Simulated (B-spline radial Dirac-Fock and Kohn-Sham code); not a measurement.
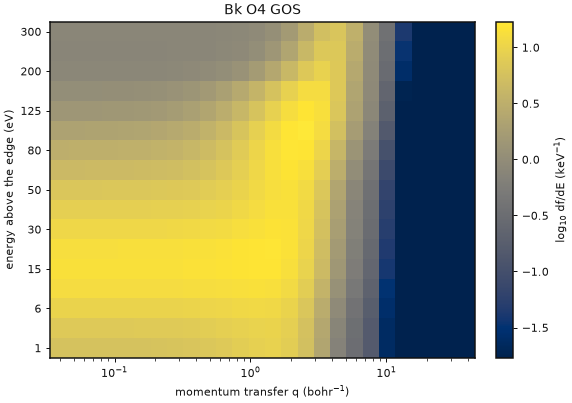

Fig. 1. The generalised oscillator strength of one subshell against momentum transfer and energy above the edge (a Bethe surface; one row an energy, not to scale). The figure is for atomic Bk, O4 (5d3/2) edge at 130.0 eV. The calculation used first Born approximation, a Dirac–Hartree–Slater potential with a Latter tail, continuum alone (no white lines) (a B-spline radial atomic code).

At 80 eV above the edge the optical limit (small q) is 3.18 keV⁻¹; the strength rises to 16.1 keV⁻¹ at q ≈ 1.9 bohr⁻¹ and has dropped to half near q ≈ 3.7 bohr⁻¹. At 20 eV above the edge the optical limit is 13.3 keV⁻¹.
